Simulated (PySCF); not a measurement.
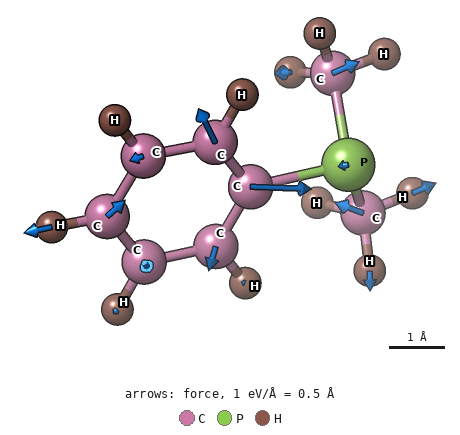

Starting geometry of C8H11P with the computed forces as blue arrows. The picture is a ball-and-stick view, seen at a tilt.

The start comes from GFN2-xTB. Its atoms were then displaced at random by about 0.01 Å.

These are results of PBE0-D3(BJ)/def2-SVP geometry optimisation, gas phase (PySCF 2.14.0, density-fitted response routines), not measurements. 

What follows when this structure is relaxed?

It isn't relaxed: the largest force vector, on a C atom, is 2.48 eV/Å. The final displacements have little in common with the starting forces (cosine between the two patterns 0.05). An H atom moves most after the best rigid fit: 0.38 Å. By element the largest moves are H 0.38 Å, C 0.20 Å, P 0.13 Å. Some distances before and after: C–C 1.364 → 1.404 Å, C–P 1.870 → 1.841 Å, C–H 1.063 → 1.093 Å, C–H 1.078 → 1.100 Å. Bond angles that change, for instance: C–P–C 96.7° → 99.4°, P–C–H 110.7° → 113.4°, H–C–H 105.2° → 107.8°. Over 11 geometry steps the energy falls by 3.76 kcal/mol.

Run time: the PBE0-D3(BJ)/def2-SVP geometry optimisation behind this (20 atoms in its input) needed 3.7 min on one thread of Arm Neoverse V1, with a peak memory of 0.81 GiB. The host was shared with other jobs, which can slow a run.
